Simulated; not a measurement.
## Run report: C5H12 (charge +1), geometry relaxation (part 1 of 2)

- system: C5H12, charge +1, multiplicity 2
- method: HF/STO-3G, UHF

The geometry was optimised with HF/STO-3G. Figures and captions count atoms from 1; the log counts them from 0 in places.

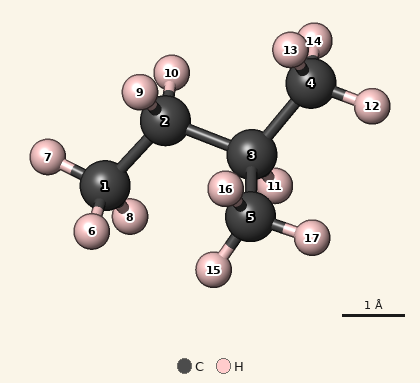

Figure 1. The starting structure (ball-and-stick view, seen at a tilt; atoms are numbered from 1 in the order of the input). Bond lengths as drawn: C–C 1.54 to 1.55 Å and C–H 1.08 to 1.09 Å.

## Input
```yaml
crystal:
  periodic: [false, false, false]
  atoms:
    - {symbol: C, position_ang: [-0.080948, 1.496346, -1.480008]}
    - {symbol: C, position_ang: [0.692594, 0.418797, -0.694293]}
    - {symbol: C, position_ang: [-0.212096, -0.545524, 0.118534]}
    - {symbol: C, position_ang: [0.631657, -1.703776, 0.699432]}
    - {symbol: C, position_ang: [-0.975534, 0.180949, 1.249293]}
    - {symbol: H, position_ang: [-0.597109, 2.179167, -0.813310]}
    - {symbol: H, position_ang: [0.603773, 2.077637, -2.090512]}
    - {symbol: H, position_ang: [-0.816141, 1.040475, -2.136619]}
    - {symbol: H, position_ang: [1.398116, 0.901212, -0.020150]}
    - {symbol: H, position_ang: [1.277096, -0.170726, -1.398132]}
    - {symbol: H, position_ang: [-0.946601, -0.974774, -0.563996]}
    - {symbol: H, position_ang: [0.001099, -2.402498, 1.240899]}
    - {symbol: H, position_ang: [1.384083, -1.324394, 1.384511]}
    - {symbol: H, position_ang: [1.137015, -2.246012, -0.093990]}
    - {symbol: H, position_ang: [-1.641076, 0.938947, 0.850161]}
    - {symbol: H, position_ang: [-0.282082, 0.661112, 1.933325]}
    - {symbol: H, position_ang: [-1.573826, -0.526936, 1.814864]}
basis:
  gaussian: {orbitals: STO-3G}
total_charge: 1
magnetization: {spin_polarized: true, initial_magnetization: 1}
hamiltonian: {xc: hf}
relax: {}
```

Run on 1 thread of Arm Neoverse V1, 24 GiB of memory available, shared host.

Launch command:
```bash
dft run input.yaml --threads 1 --pin off --max-ram 3480MiB --events-out events.jsonl --progress --plain --runs-dir runs
```

## Log
```
The last accepted step is kept in runs//last_step.txt (removed where the run ends without a failure and the disk answers)
Functional definition: HF
  name "HF"
  exchange = exact_x
  correlation = 0
562 factors; integrals over basis functions are off by at most 1.2e-5 eV
mean field evaluation 1: about -5268.9908 eV, gradient 1.1e1 eV
mean field evaluation 2: about -5269.2370 eV, gradient 1.1e1 eV
mean field evaluation 4: about -5270.3666 eV, gradient 1.5e0 eV
mean field evaluation 8: about -5270.4219 eV, gradient 2.3e-2 eV
mean field evaluation 16: about -5270.2788 eV, gradient 4.8e-1 eV
mean field evaluation 32: about -5268.1638 eV, gradient 1.4e1 eV
mean field evaluation 64: about -5269.3633 eV, gradient 3.8e0 eV
mean field evaluation 96: about -5268.5280 eV, gradient 9.7e0 eV
mean field evaluation 128: about -5270.4217 eV, gradient 2.3e-2 eV
mean field -5270.42192771 eV, -193.6844334232 hartree, gradient 1.8e-5 eV, S^2 0.758096; 3 other end points of the search recorded, 0 dependent functions left out
the calculation of the forces begins
reference -5270.42192771 eV, -193.6844334232 hartree; 21, 20 occupied and 16, 17 virtual orbitals, 562 factors
relax step   1: F+E_penalty+E_count = -5270.42192771 eV  Δ(F+E_penalty+E_count) = +0.000e0 eV  max|allowed force component| = 6.619e0 eV/Å  Δτ_max = 0.0000 Å  (219 SCF iters, accepted)
these checks for a lower state are left out or cut short: starts, cluster_reference, orbital_swaps, neighbouring_geometries, increment
562 factors; integrals over basis functions are off by at most 3.8e-5 eV
mean field -5271.34633234 eV, -193.7184046664 hartree, gradient 2.0e-5 eV, S^2 0.759674; 0 other end points of the search recorded, 0 dependent functions left out
[... from here on the field's lines of each further geometry are left out, up to the last ...]
relax step   2: F+E_penalty+E_count = -5271.34633234 eV  Δ(F+E_penalty+E_count) = -9.244e-1 eV  max|allowed force component| = 1.178e0 eV/Å  Δτ_max = 0.1949 Å  (36 SCF iters, accepted)
relax step   3: F+E_penalty+E_count = -5271.54959631 eV  Δ(F+E_penalty+E_count) = -2.033e-1 eV  max|allowed force component| = 1.184e0 eV/Å  Δτ_max = 0.1096 Å  (37 SCF iters, accepted)
relax step   4: F+E_penalty+E_count = -5271.72919951 eV  Δ(F+E_penalty+E_count) = -1.796e-1 eV  max|allowed force component| = 6.727e-1 eV/Å  Δτ_max = 0.1216 Å  (34 SCF iters, accepted)
relax step   5: F+E_penalty+E_count = -5271.74630386 eV  Δ(F+E_penalty+E_count) = -1.710e-2 eV  max|allowed force component| = 7.632e-1 eV/Å  Δτ_max = 0.0804 Å  (32 SCF iters, accepted)
relax step   6: F+E_penalty+E_count = -5271.69633297 eV  Δ(F+E_penalty+E_count) = +4.997e-2 eV  max|allowed force component| = 1.296e0 eV/Å  Δτ_max = 0.1995 Å  (34 SCF iters, rejected (line search))
relax step   7: F+E_penalty+E_count = -5271.77672102 eV  Δ(F+E_penalty+E_count) = -3.042e-2 eV  max|allowed force component| = 2.637e-1 eV/Å  Δτ_max = 0.0973 Å  (34 SCF iters, accepted)
relax step   8: F+E_penalty+E_count = -5271.73596501 eV  Δ(F+E_penalty+E_count) = +4.076e-2 eV  max|allowed force component| = 8.688e-1 eV/Å  Δτ_max = 0.0604 Å  (34 SCF iters, rejected (line search))
relax step   9: F+E_penalty+E_count = -5271.78392792 eV  Δ(F+E_penalty+E_count) = -7.207e-3 eV  max|allowed force component| = 4.026e-2 eV/Å  Δτ_max = 0.0300 Å  (28 SCF iters, accepted)
relax step  10: F+E_penalty+E_count = -5271.78425455 eV  Δ(F+E_penalty+E_count) = -3.266e-4 eV  max|allowed force component| = 3.119e-2 eV/Å  Δτ_max = 0.0211 Å  (27 SCF iters, accepted)
relax step  11: F+E_penalty+E_count = -5271.78430418 eV  Δ(F+E_penalty+E_count) = -4.963e-5 eV  max|allowed force component| = 1.108e-2 eV/Å  Δτ_max = 0.0034 Å  (29 SCF iters, accepted)
the calculation of the forces begins
reference -5271.78432072 eV, -193.7345004426 hartree; 21, 20 occupied and 16, 17 virtual orbitals, 562 factors
relax step  12: F+E_penalty+E_count = -5271.78432072 eV  Δ(F+E_penalty+E_count) = -1.654e-5 eV  max|allowed force component| = 1.828e-3 eV/Å  Δτ_max = 0.0041 Å  (28 SCF iters, accepted)
```

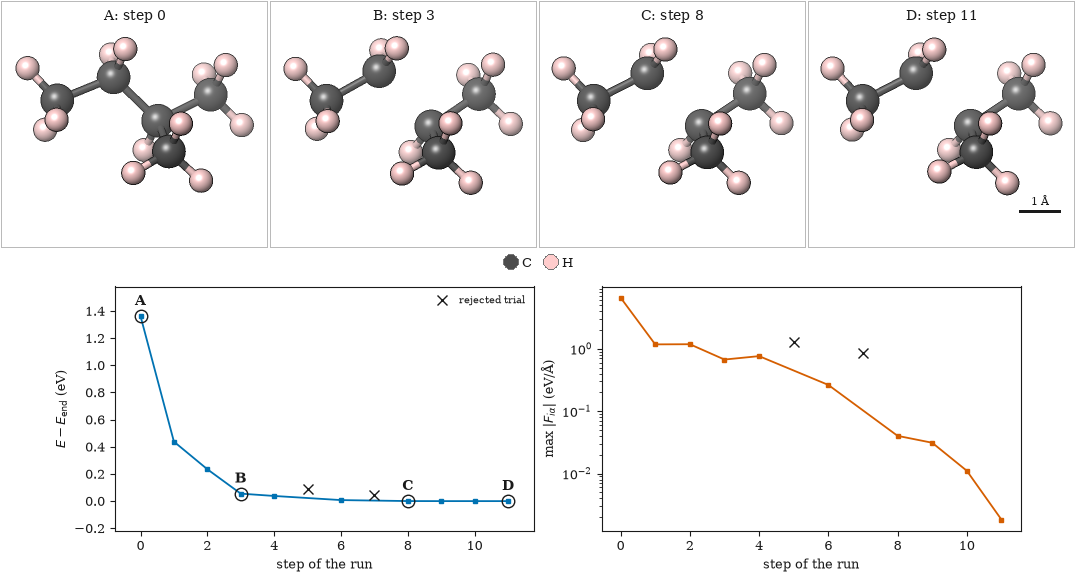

Figure 2. Frames of the relaxation (ball-and-stick view, seen at a tilt) above the curves, on which the letters mark them (the first geometry is step 0 here and step 1 in the log).

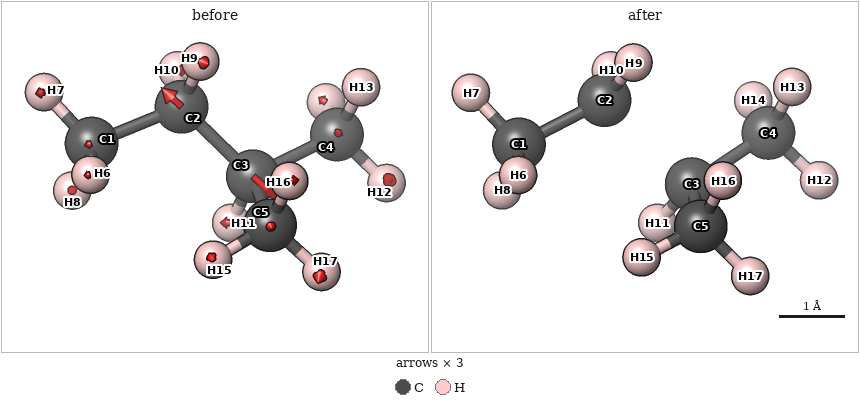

Figure 3. Before (left) and after (right) the relaxation, at one scale (ball-and-stick view, seen at a tilt). The red arrows give the displacements, magnified 3 times. The energy falls by 1.362 eV in 11 geometry steps. The largest force component goes from 6.6 to 0.0018 eV/Å. The line search rejected the trial steps at points 5, 7 (counted from 0) and went back. C3 moves most after the best rigid fit: 0.18 Å. Largest moves by element: C 0.18 Å, H 0.09 Å. Distances before and after: C2–C3 1.552 → 1.888 Å, C1–C2 1.542 → 1.521 Å, C3–C4 1.546 → 1.529 Å, C1–H7 1.086 → 1.094 Å. Among the angles that change: C1–C2–H9 109.3° → 117.2°, C4–C3–C5 110.3° → 117.8°, C1–C2–H10 108.6° → 116.0°. (Atoms are counted from 1 in the order of the input.)

```
562 factors; integrals over basis functions are off by at most 1.8e-5 eV
mean field -5271.78432072 eV, -193.7345004426 hartree, gradient 2.2e-5 eV, S^2 0.755905; 1 other end points of the search recorded, 0 dependent functions left out
the calculation of the forces begins
reference -5271.78432072 eV, -193.7345004426 hartree; 21, 20 occupied and 16, 17 virtual orbitals, 562 factors
Total energy: -5271.78432072 eV, -193.7345004426 hartree
Atom 0 at    -0.096658     1.514631    -1.514363 Å, force    -0.001696    -0.000754     0.000524 eV/Å
Atom 1 at     0.778587     0.521433    -0.766080 Å, force     0.001392     0.001794    -0.001824 eV/Å
Atom 2 at    -0.314661    -0.655410     0.225184 Å, force    -0.001810    -0.000322     0.000046 eV/Å
Atom 3 at     0.658846    -1.735390     0.698784 Å, force     0.001712     0.001429    -0.000339 eV/Å
Atom 4 at    -0.992523     0.207342     1.288337 Å, force     0.000445     0.001828     0.000926 eV/Å
Atom 5 at    -0.605277     2.200488    -0.844250 Å, force     0.000183     0.001092    -0.000839 eV/Å
Atom 6 at     0.591133     2.089957    -2.141559 Å, force     0.000978    -0.000035     0.000038 eV/Å
Atom 7 at    -0.810243     1.014326    -2.163905 Å, force    -0.000280     0.000081    -0.001718 eV/Å
Atom 8 at     1.387755     0.911116     0.057073 Å, force     0.000194    -0.000635     0.001514 eV/Å
Atom 9 at     1.285160    -0.230603    -1.380180 Å, force     0.000432    -0.000668     0.000067 eV/Å
Atom 10 at    -0.954962    -0.946473    -0.619921 Å, force    -0.000666    -0.001319    -0.000241 eV/Å
Atom 11 at     0.048605    -2.478005     1.219399 Å, force    -0.000557     0.000019    -0.000399 eV/Å
Atom 12 at     1.388916    -1.337250     1.398305 Å, force     0.000129    -0.000054     0.000183 eV/Å
Atom 13 at     1.157159    -2.224647    -0.133112 Å, force    -0.000260    -0.000454    -0.000042 eV/Å
Atom 14 at    -1.608786     0.986454     0.851551 Å, force     0.000022    -0.000713     0.000515 eV/Å
Atom 15 at    -0.269803     0.633668     1.978876 Å, force     0.000811     0.000004     0.001344 eV/Å
Atom 16 at    -1.643226    -0.471635     1.845871 Å, force    -0.001030    -0.001292     0.000246 eV/Å
Dipole moment:     0.105991    -0.047786    -0.131011 e Å
```

## Trajectory as extended XYZ (Å, eV, eV/Å), 12 frames, from step=1 to step=12
```
17
Properties=species:S:1:pos:R:3:forces:R:3 step=1 energy=-5270.42193
C    -0.0809    1.4963   -1.4800   -2.8170  -0.3905   0.6634
C     0.6926    0.4188   -0.6943    5.7023   3.5487  -3.1493
C    -0.2121   -0.5455    0.1185   -6.6188  -3.2936   3.8180
C     0.6317   -1.7038    0.6994    3.2850   0.1659  -0.7818
C    -0.9755    0.1809    1.2493    0.6316   1.3096  -0.4651
H    -0.5971    2.1792   -0.8133    0.0022   0.0998   0.0796
H     0.6038    2.0776   -2.0905    1.0715  -0.2887  -0.0095
H    -0.8161    1.0405   -2.1366   -0.0529   0.0219  -0.1833
H     1.3981    0.9012   -0.0202    0.0686  -0.2145   0.6600
H     1.2771   -0.1707   -1.3981    0.0189  -0.7325   0.0458
H    -0.9466   -0.9748   -0.5640   -0.0831   0.2374  -0.6280
H     0.0011   -2.4025    1.2409   -1.1071   0.2213  -0.0152
H     1.3841   -1.3244    1.3845    0.0667   0.0200   0.1302
H     1.1370   -2.2460   -0.0940    0.0414  -0.1415  -0.0743
H    -1.6411    0.9389    0.8502   -0.1822  -0.0306  -0.0015
H    -0.2821    0.6611    1.9333    0.0591  -0.0390   0.0732
H    -1.5738   -0.5269    1.8149   -0.0862  -0.4936  -0.1621
17
Properties=species:S:1:pos:R:3:forces:R:3 step=2 energy=-5271.34633
C    -0.1414    1.3911   -1.3925    1.0957   0.2820  -0.3584
C     0.8020    0.3828   -0.6623    0.3039   0.5813  -0.8598
C    -0.3457   -0.5539    0.1441    0.2272  -0.2426   0.4559
C     0.7293   -1.6379    0.5910   -1.1777  -0.1369   0.4219
C    -1.0302    0.2854    1.2407    0.0117  -0.9265   0.2266
H    -0.6294    2.0966   -0.7240    0.1679  -0.1417   0.0240
H     0.6197    1.9166   -1.9928   -0.4211   0.1676  -0.0758
H    -0.8646    0.9277   -2.0613    0.1410  -0.1512   0.1106
H     1.4754    0.8117    0.0934   -0.2857   0.0458  -0.2182
H     1.3469   -0.3049   -1.3270   -0.2133   0.5347  -0.0031
H    -1.0472   -0.9218   -0.6213    0.1978  -0.0804   0.2894
H     0.0455   -2.3355    1.0959    0.3398  -0.2358   0.0943
H     1.4590   -1.2522    1.3013   -0.1506   0.1065  -0.0626
H     1.2227   -2.1450   -0.2370   -0.2137   0.1255  -0.0088
H    -1.6897    1.0499    0.8408    0.0626  -0.1218  -0.1012
H    -0.3087    0.7262    1.9261   -0.0338  -0.0418  -0.1128
H    -1.6436   -0.4369    1.7850   -0.0519   0.2352   0.1779
```

The run behind this (17 atoms in its input) needed 18 s (wall time) on one thread of Arm Neoverse V1. The machine was shared, and the program was a development build.
